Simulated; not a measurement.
SiPNH8: several calculations on one system

Part 1: Relaxation

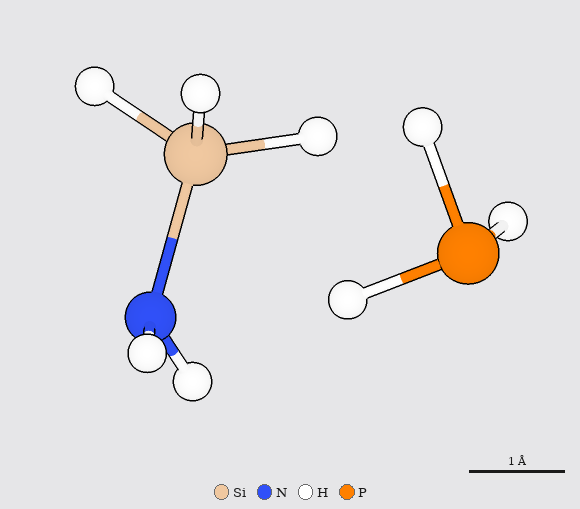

Starting structure of SiPNH8. A ball-and-stick model, seen at a tilt.

The run was meant to prepare an end point of a later path (reaction) calculation, from a guessed geometry; whether the relaxed structure still is that end point isn't judged here.

Theory: RKS PBE-D4/6-31G*.

Input
```yaml
crystal:
  periodic: [false, false, false]
  atoms:
    - { symbol: Si, position_ang: [-0.021823, 0.133467, 0.20137] }
    - { symbol: "N", position_ang: [-0.158519, 0.388587, 1.970515] }
    - { symbol: H, position_ang: [-0.815536, -0.206982, 2.477697] }
    - { symbol: H, position_ang: [0.706119, 0.475863, 2.502528] }
    - { symbol: H, position_ang: [1.409397, 0.319695, -0.203122] }
    - { symbol: H, position_ang: [-0.824444, 1.191432, -0.503477] }
    - { symbol: H, position_ang: [-0.565014, -1.188212, -0.256004] }
    - { symbol: P, position_ang: [1.675824, -2.666148, 1.140501] }
    - { symbol: H, position_ang: [0.478745, -3.179732, 0.542515] }
    - { symbol: H, position_ang: [2.055859, -1.985666, -0.064018] }
    - { symbol: H, position_ang: [1.004292, -1.533505, 1.694496] }
basis:
  gaussian: { orbitals: "6-31G*" }
hamiltonian:
  xc: pbe
  dispersion: d4
relax:
  f_tol: 0.03
  max_steps: 50
output:
  orbitals: {}
```

Launched with:
```bash
dft run input.yaml --threads 1 --pin off --max-ram 2048MiB --backend cpu --events-out ev --progress --plain --runs-dir out
```

Question: Predict the outcome.

Answer: The largest move after the best rigid fit is that of H11, 1.32 Å. By element the largest moves are H 1.32 Å, P 0.47 Å, Si 0.37 Å, N 0.32 Å. Among the contacts that change: Si1–N2 1.793 → 1.749 Å, Si1–H7 1.500 → 1.513 Å. Bond angles that change, for instance: H5–Si1–H7 111.9° → 106.7°, N2–Si1–H7 113.5° → 117.9°, H5–Si1–H6 107.2° → 110.2°. Among other motions, groups turn about Si1–N2 by about 50°. Over 23 geometry steps the energy falls by 6.92 kcal/mol. Largest force component: 0.78 eV/Å at the start, 0.014 eV/Å at the end. The run took 28 s on 1 thread of Intel(R) Xeon(R) 6975P-C (Granite Rapids), on a shared host, peak memory 0.15 GiB.

Final geometry:

```xyz
11

Si   -0.3019    0.3125    0.0396
N     0.0566    0.4470    1.7458
H    -0.7349    0.6073    2.3719
H     0.6657   -0.2698    2.1460
H     0.9989    0.3268   -0.7072
H    -1.1260    1.5091   -0.3318
H    -1.0601   -0.9092   -0.4311
P     1.9261   -3.0689    1.1238
H     0.7913   -2.7737    0.2949
H     2.4936   -1.7631    0.9302
H     1.2355   -2.6692    2.3208
```

After the run, drawn alike:

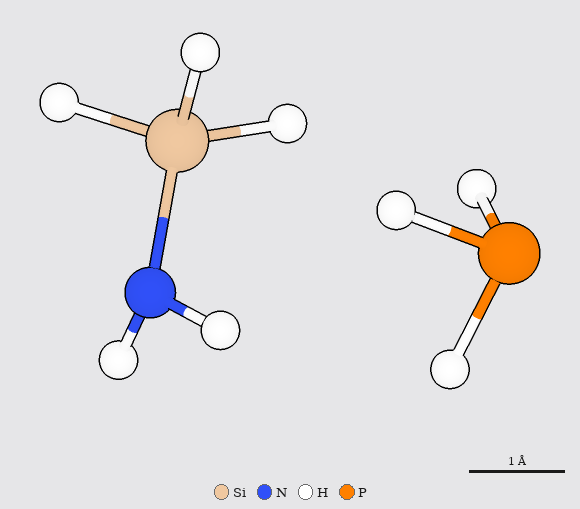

Part 2: Relaxation

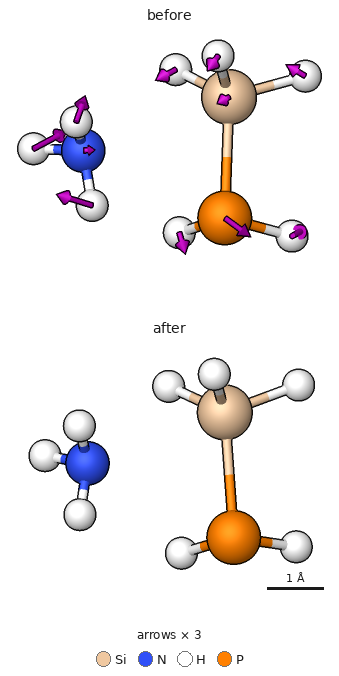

The structure of SiPNH8 before (top) and after (bottom) a relaxation, at one scale. The purple arrows give the displacements, magnified 3 times.

The picture is a ball-and-stick view, seen at a tilt.

The run was meant to prepare an end point of a later path (reaction) calculation, from a guessed geometry; whether the relaxed structure still is that end point isn't judged here.

All numbers below come from an electronic-structure code, RKS PBE-D4/6-31G*.

The input:
```yaml
crystal:
  periodic: [false, false, false]
  atoms:
    - { symbol: Si, position_ang: [0.490299, -0.307616, -0.455024] }
    - { symbol: "N", position_ang: [-0.219542, -0.332266, 2.476973] }
    - { symbol: H, position_ang: [-1.113878, -0.647841, 2.869099] }
    - { symbol: H, position_ang: [-0.083508, 0.635728, 2.78791] }
    - { symbol: H, position_ang: [0.977031, -0.329027, -1.884556] }
    - { symbol: H, position_ang: [0.687569, 1.100839, 0.019898] }
    - { symbol: H, position_ang: [-0.970712, -0.635957, -0.493635] }
    - { symbol: P, position_ang: [1.695416, -1.727048, 0.737573] }
    - { symbol: H, position_ang: [0.648498, -2.696883, 0.875705] }
    - { symbol: H, position_ang: [2.304013, -2.420871, -0.367793] }
    - { symbol: H, position_ang: [0.529715, -0.890257, 2.93685] }
basis:
  gaussian: { orbitals: "6-31G*" }
hamiltonian:
  xc: pbe
  dispersion: d4
relax:
  f_tol: 0.03
  max_steps: 50
```

Command:
```bash
dft run input.yaml --threads 1 --pin off --max-ram 2048MiB --backend cpu --events-out ev --progress --plain --runs-dir out
```

### Summarise the run.

The energy falls by 7.91 kJ/mol in 7 geometry steps. Largest force component: 0.66 eV/Å at the start, 0.019 eV/Å at the end. The largest move after the best rigid fit is that of H3, 0.28 Å. Largest moves by element: H 0.28 Å, P 0.20 Å, Si 0.11 Å, N 0.08 Å. Some distances before and after: Si1–P8 2.211 → 2.279 Å, N2–H11 1.041 → 1.026 Å. Cost: 10 s on 1 thread of Intel(R) Xeon(R) 6975P-C (Granite Rapids) (shared host), peak memory 0.15 GiB.

Limits of the set-up: the start holds two separate molecules, 2.6 Å apart at their closest, whose relative position is a soft coordinate.

Part 3: Path

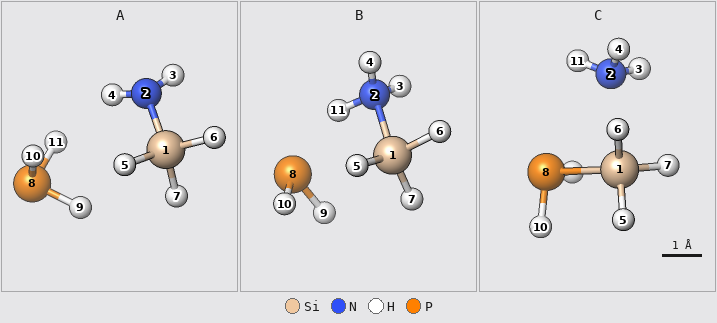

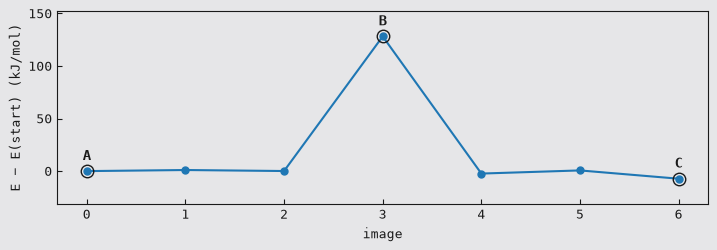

A search for the minimum-energy path of SiPNH8, made up at the start of SiNH5 and PH3 by the nudged elastic band. Images are numbered from 0 (start) to 6 (end). Frames A to C are images 0, 3, 6. A ball-and-stick model, seen at a tilt.

All numbers below come from RKS PBE-D4/6-31G* in the program. Set-up: 5 movable images; climbing image; force threshold 0.03 eV/Å; iteration limit 60; starting path through a guess of the saddle point.

Question: Describe the mechanism and the energy profile.

Answer: The path has more than one stage, and so few images may leave a stage unresolved. Breaking: P8–H11 (1.44 → 2.08 at the top → 3.07 Å), Si1–N2 (1.75 → 1.92 at the top → 2.85 Å). Forming: N2–H11 (3.38 → 1.11 at the top → 1.03 Å), Si1–P8 (4.19 → 3.15 at the top → 2.28 Å). The highest point, image 3, lies 128.2 kJ/mol above the start and 135.4 kJ/mol above the end; the end is at −7.2 kJ/mol relative to the start. The band converged in 25 iterations. The largest component of the band force went from 10 to 0.029 eV/Å. The climbing image converged on the top of the path. Its vibrational analysis gives one imaginary mode (314i cm⁻¹), as a transition state must have.

Limits of the set-up: the start holds two separate molecules, 2.5 Å apart at their closest, whose relative position is a soft coordinate.
